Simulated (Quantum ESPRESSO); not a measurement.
## Relaxation of cell and atoms, with input and output: PtHBr$_{3}$ (part 1 of 3)

PtHBr$_{3}$ (Pm-3m, 5 atoms in the cell), computed with Kohn-Sham DFT of a periodic cell, BLYP, GBRV 1.5 PBEsol, no spin polarisation (Quantum ESPRESSO 7.5).

The structure was made by swapping elements on the sites of another compound; it need not be a known phase.

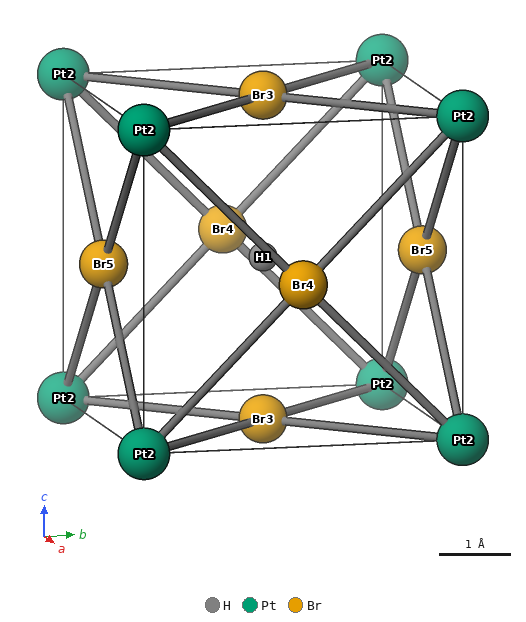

The structure (ball-and-stick view of the cell of the calculation, seen slightly off an axis; atoms are numbered from 1 in the order of the input). An atom can appear more than once, as a periodic image.

Input:
```
&CONTROL
  calculation = 'vc-relax'
  prefix = 'pwscf'
  outdir = './tmp'
  pseudo_dir = './pseudo'
  tprnfor = .true.
  tstress = .true.
  disk_io = 'low'
  verbosity = 'high'
  nstep = 40
  forc_conv_thr = 0.0004
  etot_conv_thr = 1d-05
/
&SYSTEM
  ibrav = 0
  A = 4.68424952
  nat = 5
  ntyp = 3
  ecutwfc = 45
  ecutrho = 360
  nbnd = 27
  input_dft = 'blyp'
  occupations = 'smearing'
  smearing = 'mv'
  degauss = 0.00367493
/
&ELECTRONS
  conv_thr = 1d-09
  electron_maxstep = 120
  mixing_beta = 0.5
/
&IONS
  ion_dynamics = 'bfgs'
/
&CELL
  cell_dynamics = 'bfgs'
  press = 0
  press_conv_thr = 0.3
/
ATOMIC_SPECIES
H      1.0080 h_pbesol_v1.4.uspp.F.UPF
Pt   195.0840 pt_pbesol_v1.4.uspp.F.UPF
Br    79.9040 br_pbesol_v1.4.uspp.F.UPF
CELL_PARAMETERS alat
   1.0000000000    0.0000000000    0.0000000000
   0.0000000000    1.0000000000    0.0000000000
   0.0000000000    0.0000000000    1.0000000000
ATOMIC_POSITIONS alat
H      0.5000000000    0.5000000000    0.5000000000
Pt     0.0000000000    0.0000000000    0.0000000000
Br     0.5000000000    0.5000000000    0.0000000000
Br     0.0000000000    0.5000000000    0.5000000000
Br     0.5000000000    0.0000000000    0.5000000000
K_POINTS automatic
5 5 5 1 1 1
```

Machine: 1 thread of Intel Xeon (Granite Rapids), 16 GiB of memory available, shared host.

Run as:
```bash
OMP_NUM_THREADS=1 pw.x -in pw.in > pw.out
```

The program's output:
```
This program is part of the open-source Quantum ESPRESSO suite
     for quantum simulation of materials; please cite
         "P. Giannozzi et al., J. Phys.:Condens. Matter 21 395502 (2009);
         "P. Giannozzi et al., J. Phys.:Condens. Matter 29 465901 (2017);
         "P. Giannozzi et al., J. Chem. Phys. 152 154105 (2020);
          URL
     in publications or presentations arising from this work. More details at

     IMPORTANT: XC functional enforced from input :
     Exchange-correlation= BLYP
                           (   1   3   1   3   0   0   0)
     Any further DFT definition will be discarded
     Please, verify this is what you really want

     Message from routine setup:
     using ibrav=0 with symmetry is DISCOURAGED, use correct ibrav instead

     G-vector sticks info
     --------------------
     sticks:   dense  smooth     PW     G-vecs:    dense   smooth      PW
     Sum        2241    1117    341                80173    28353    4625

     Using Slab Decomposition

     bravais-lattice index     =            0
     lattice parameter (alat)  =       8.8519  a.u.
     unit-cell volume          =     693.6121 (a.u.)^3
     number of atoms/cell      =            5
     number of atomic types    =            3
     number of electrons       =        38.00
     number of Kohn-Sham states=           27
     kinetic-energy cutoff     =      45.0000  Ry
     charge density cutoff     =     360.0000  Ry
     scf convergence threshold =      1.0E-09
     mixing beta               =       0.5000
     number of iterations used =            8  plain     mixing
     energy convergence thresh.=      1.0E-05
     force convergence thresh. =      4.0E-04
     press convergence thresh. =      3.0E-01
     Exchange-correlation= BLYP
                           (   1   3   1   3   0   0   0)
     nstep                     =           40

     celldm(1)=   8.851949  celldm(2)=   0.000000  celldm(3)=   0.000000
     celldm(4)=   0.000000  celldm(5)=   0.000000  celldm(6)=   0.000000

     crystal axes: (cart. coord. in units of alat)
               a(1) = (   1.000000   0.000000   0.000000 )
               a(2) = (   0.000000   1.000000   0.000000 )
               a(3) = (   0.000000   0.000000   1.000000 )

     reciprocal axes: (cart. coord. in units 2 pi/alat)
               b(1) = (  1.000000  0.000000  0.000000 )
               b(2) = (  0.000000  1.000000  0.000000 )
               b(3) = (  0.000000  0.000000  1.000000 )

     PseudoPot. # 1 for H  read from file:
     h_pbesol_v1.4.uspp.F.UPF
     Pseudo is Ultrasoft, Zval =  1.0
     Generated by new atomic code, or converted to UPF format
     Using radial grid of  615 points,  2 beta functions with:
                l(1) =   0
                l(2) =   0
     Q(r) pseudized with  8 coefficients,  rinner =    0.700

     PseudoPot. # 2 for Pt read from file:
     pt_pbesol_v1.4.uspp.F.UPF
     Pseudo is Ultrasoft + core correction, Zval = 16.0
     Generated by new atomic code, or converted to UPF format
     Using radial grid of  985 points,  6 beta functions with:
                l(1) =   0
                l(2) =   0
                l(3) =   1
                l(4) =   1
                l(5) =   2
                l(6) =   2
     Q(r) pseudized with  8 coefficients,  rinner =    1.300   1.300   1.300
                                                       1.300   1.300

     PseudoPot. # 3 for Br read from file:
     br_pbesol_v1.4.uspp.F.UPF
     Pseudo is Ultrasoft + core correction, Zval =  7.0
     Generated by new atomic code, or converted to UPF format
     Using radial grid of  879 points,  6 beta functions with:
                l(1) =   0
                l(2) =   0
                l(3) =   1
                l(4) =   1
                l(5) =   2
                l(6) =   2
     Q(r) pseudized with  8 coefficients,  rinner =    1.200   1.200   1.200
                                                       1.200   1.200

     atomic species   valence    mass     pseudopotential
     H                 1.00     1.00800     H ( 1.00)
     Pt               16.00   195.08400     Pt( 1.00)
     Br                7.00    79.90400     Br( 1.00)

     48 Sym. Ops., with inversion, found

                                    s                        frac. trans.

      isym =  1     identity

 cryst.   s( 1) = (     1          0          0      )
                  (     0          1          0      )
                  (     0          0          1      )

 cart.    s( 1) = (  1.0000000  0.0000000  0.0000000 )
                  (  0.0000000  1.0000000  0.0000000 )
                  (  0.0000000  0.0000000  1.0000000 )

      isym =  2     180 deg rotation - cart. axis [0,0,1]

 cryst.   s( 2) = (    -1          0          0      )
                  (     0         -1          0      )
                  (     0          0          1      )

 cart.    s( 2) = ( -1.0000000  0.0000000  0.0000000 )
                  (  0.0000000 -1.0000000  0.0000000 )
                  (  0.0000000  0.0000000  1.0000000 )

      isym =  3     180 deg rotation - cart. axis [0,1,0]

 cryst.   s( 3) = (    -1          0          0      )
                  (     0          1          0      )
                  (     0          0         -1      )

 cart.    s( 3) = ( -1.0000000  0.0000000  0.0000000 )
                  (  0.0000000  1.0000000  0.0000000 )
                  (  0.0000000  0.0000000 -1.0000000 )

      isym =  4     180 deg rotation - cart. axis [1,0,0]

 cryst.   s( 4) = (     1          0          0      )
                  (     0         -1          0      )
                  (     0          0         -1      )

 cart.    s( 4) = (  1.0000000  0.0000000  0.0000000 )
                  (  0.0000000 -1.0000000  0.0000000 )
                  (  0.0000000  0.0000000 -1.0000000 )

      isym =  5     180 deg rotation - cart. axis [1,1,0]

 cryst.   s( 5) = (     0          1          0      )
                  (     1          0          0      )
                  (     0          0         -1      )

 cart.    s( 5) = (  0.0000000  1.0000000  0.0000000 )
                  (  1.0000000  0.0000000  0.0000000 )
                  (  0.0000000  0.0000000 -1.0000000 )

      isym =  6     180 deg rotation - cart. axis [1,-1,0]

 cryst.   s( 6) = (     0         -1          0      )
                  (    -1          0          0      )
                  (     0          0         -1      )

 cart.    s( 6) = (  0.0000000 -1.0000000  0.0000000 )
                  ( -1.0000000  0.0000000  0.0000000 )
                  (  0.0000000  0.0000000 -1.0000000 )

      isym =  7      90 deg rotation - cart. axis [0,0,-1]

 cryst.   s( 7) = (     0         -1          0      )
                  (     1          0          0      )
                  (     0          0          1      )

 cart.    s( 7) = (  0.0000000  1.0000000  0.0000000 )
                  ( -1.0000000  0.0000000  0.0000000 )
                  (  0.0000000  0.0000000  1.0000000 )

      isym =  8      90 deg rotation - cart. axis [0,0,1]

 cryst.   s( 8) = (     0          1          0      )
                  (    -1          0          0      )
                  (     0          0          1      )

 cart.    s( 8) = (  0.0000000 -1.0000000  0.0000000 )
                  (  1.0000000  0.0000000  0.0000000 )
                  (  0.0000000  0.0000000  1.0000000 )

      isym =  9     180 deg rotation - cart. axis [1,0,1]

 cryst.   s( 9) = (     0          0          1      )
                  (     0         -1          0      )
                  (     1          0          0      )

 cart.    s( 9) = (  0.0000000  0.0000000  1.0000000 )
                  (  0.0000000 -1.0000000  0.0000000 )
                  (  1.0000000  0.0000000  0.0000000 )

      isym = 10     180 deg rotation - cart. axis [-1,0,1]

 cryst.   s(10) = (     0          0         -1      )
                  (     0         -1          0      )
                  (    -1          0          0      )

 cart.    s(10) = (  0.0000000  0.0000000 -1.0000000 )
                  (  0.0000000 -1.0000000  0.0000000 )
                  ( -1.0000000  0.0000000  0.0000000 )

      isym = 11      90 deg rotation - cart. axis [0,1,0]

 cryst.   s(11) = (     0          0         -1      )
                  (     0          1          0      )
                  (     1          0          0      )

 cart.    s(11) = (  0.0000000  0.0000000  1.0000000 )
                  (  0.0000000  1.0000000  0.0000000 )
                  ( -1.0000000  0.0000000  0.0000000 )

      isym = 12      90 deg rotation - cart. axis [0,-1,0]

 cryst.   s(12) = (     0          0          1      )
                  (     0          1          0      )
                  (    -1          0          0      )

 cart.    s(12) = (  0.0000000  0.0000000 -1.0000000 )
                  (  0.0000000  1.0000000  0.0000000 )
                  (  1.0000000  0.0000000  0.0000000 )

      isym = 13     180 deg rotation - cart. axis [0,1,1]

 cryst.   s(13) = (    -1          0          0      )
                  (     0          0          1      )
                  (     0          1          0      )

 cart.    s(13) = ( -1.0000000  0.0000000  0.0000000 )
                  (  0.0000000  0.0000000  1.0000000 )
                  (  0.0000000  1.0000000  0.0000000 )

      isym = 14     180 deg rotation - cart. axis [0,1,-1]

 cryst.   s(14) = (    -1          0          0      )
                  (     0          0         -1      )
                  (     0         -1          0      )

 cart.    s(14) = ( -1.0000000  0.0000000  0.0000000 )
                  (  0.0000000  0.0000000 -1.0000000 )
                  (  0.0000000 -1.0000000  0.0000000 )

      isym = 15      90 deg rotation - cart. axis [-1,0,0]

 cryst.   s(15) = (     1          0          0      )
                  (     0          0         -1      )
                  (     0          1          0      )

 cart.    s(15) = (  1.0000000  0.0000000  0.0000000 )
                  (  0.0000000  0.0000000  1.0000000 )
                  (  0.0000000 -1.0000000  0.0000000 )

      isym = 16      90 deg rotation - cart. axis [1,0,0]

 cryst.   s(16) = (     1          0          0      )
                  (     0          0          1      )
                  (     0         -1          0      )

 cart.    s(16) = (  1.0000000  0.0000000  0.0000000 )
                  (  0.0000000  0.0000000 -1.0000000 )
                  (  0.0000000  1.0000000  0.0000000 )

      isym = 17     120 deg rotation - cart. axis [-1,-1,-1]

 cryst.   s(17) = (     0          0          1      )
                  (     1          0          0      )
                  (     0          1          0      )

 cart.    s(17) = (  0.0000000  1.0000000  0.0000000 )
                  (  0.0000000  0.0000000  1.0000000 )
                  (  1.0000000  0.0000000  0.0000000 )

      isym = 18     120 deg rotation - cart. axis [-1,1,1]

 cryst.   s(18) = (     0          0         -1      )
                  (    -1          0          0      )
                  (     0          1          0      )

 cart.    s(18) = (  0.0000000 -1.0000000  0.0000000 )
                  (  0.0000000  0.0000000  1.0000000 )
                  ( -1.0000000  0.0000000  0.0000000 )

      isym = 19     120 deg rotation - cart. axis [1,1,-1]

 cryst.   s(19) = (     0          0         -1      )
                  (     1          0          0      )
                  (     0         -1          0      )

 cart.    s(19) = (  0.0000000  1.0000000  0.0000000 )
                  (  0.0000000  0.0000000 -1.0000000 )
                  ( -1.0000000  0.0000000  0.0000000 )

      isym = 20     120 deg rotation - cart. axis [1,-1,1]

 cryst.   s(20) = (     0          0          1      )
                  (    -1          0          0      )
                  (     0         -1          0      )

 cart.    s(20) = (  0.0000000 -1.0000000  0.0000000 )
                  (  0.0000000  0.0000000 -1.0000000 )
                  (  1.0000000  0.0000000  0.0000000 )

      isym = 21     120 deg rotation - cart. axis [1,1,1]

 cryst.   s(21) = (     0          1          0      )
                  (     0          0          1      )
                  (     1          0          0      )

 cart.    s(21) = (  0.0000000  0.0000000  1.0000000 )
                  (  1.0000000  0.0000000  0.0000000 )
                  (  0.0000000  1.0000000  0.0000000 )

      isym = 22     120 deg rotation - cart. axis [-1,1,-1]

 cryst.   s(22) = (     0         -1          0      )
                  (     0          0         -1      )
                  (     1          0          0      )

 cart.    s(22) = (  0.0000000  0.0000000  1.0000000 )
                  ( -1.0000000  0.0000000  0.0000000 )
                  (  0.0000000 -1.0000000  0.0000000 )

      isym = 23     120 deg rotation - cart. axis [1,-1,-1]

 cryst.   s(23) = (     0         -1          0      )
                  (     0          0          1      )
                  (    -1          0          0      )

 cart.    s(23) = (  0.0000000  0.0000000 -1.0000000 )
                  ( -1.0000000  0.0000000  0.0000000 )
                  (  0.0000000  1.0000000  0.0000000 )

      isym = 24     120 deg rotation - cart. axis [-1,-1,1]

 cryst.   s(24) = (     0          1          0      )
                  (     0          0         -1      )
                  (    -1          0          0      )

 cart.    s(24) = (  0.0000000  0.0000000 -1.0000000 )
                  (  1.0000000  0.0000000  0.0000000 )
                  (  0.0000000 -1.0000000  0.0000000 )

      isym = 25     inversion

 cryst.   s(25) = (    -1          0          0      )
                  (     0         -1          0      )
                  (     0          0         -1      )

 cart.    s(25) = ( -1.0000000  0.0000000  0.0000000 )
                  (  0.0000000 -1.0000000  0.0000000 )
                  (  0.0000000  0.0000000 -1.0000000 )

      isym = 26     inv. 180 deg rotation - cart. axis [0,0,1]

 cryst.   s(26) = (     1          0          0      )
                  (     0          1          0      )
                  (     0          0         -1      )

 cart.    s(26) = (  1.0000000  0.0000000  0.0000000 )
                  (  0.0000000  1.0000000  0.0000000 )
                  (  0.0000000  0.0000000 -1.0000000 )

      isym = 27     inv. 180 deg rotation - cart. axis [0,1,0]

 cryst.   s(27) = (     1          0          0      )
                  (     0         -1          0      )
                  (     0          0          1      )

 cart.    s(27) = (  1.0000000  0.0000000  0.0000000 )
                  (  0.0000000 -1.0000000  0.0000000 )
                  (  0.0000000  0.0000000  1.0000000 )

      isym = 28     inv. 180 deg rotation - cart. axis [1,0,0]

 cryst.   s(28) = (    -1          0          0      )
                  (     0          1          0      )
                  (     0          0          1      )

 cart.    s(28) = ( -1.0000000  0.0000000  0.0000000 )
                  (  0.0000000  1.0000000  0.0000000 )
                  (  0.0000000  0.0000000  1.0000000 )

      isym = 29     inv. 180 deg rotation - cart. axis [1,1,0]

 cryst.   s(29) = (     0         -1          0      )
                  (    -1          0          0      )
                  (     0          0          1      )

 cart.    s(29) = (  0.0000000 -1.0000000  0.0000000 )
                  ( -1.0000000  0.0000000  0.0000000 )
                  (  0.0000000  0.0000000  1.0000000 )

      isym = 30     inv. 180 deg rotation - cart. axis [1,-1,0]

 cryst.   s(30) = (     0          1          0      )
                  (     1          0          0      )
                  (     0          0          1      )

 cart.    s(30) = (  0.0000000  1.0000000  0.0000000 )
                  (  1.0000000  0.0000000  0.0000000 )
                  (  0.0000000  0.0000000  1.0000000 )

      isym = 31     inv.  90 deg rotation - cart. axis [0,0,-1]

 cryst.   s(31) = (     0          1          0      )
                  (    -1          0          0      )
                  (     0          0         -1      )

 cart.    s(31) = (  0.0000000 -1.0000000  0.0000000 )
                  (  1.0000000  0.0000000  0.0000000 )
                  (  0.0000000  0.0000000 -1.0000000 )

      isym = 32     inv.  90 deg rotation - cart. axis [0,0,1]
```

Time and hardware: the BLYP cell relaxation behind this (5 atoms in its input) took 3.7 min (wall time) on one thread of Intel Xeon 6975P-C (Granite Rapids). The machine was shared with other jobs, which can slow a run.
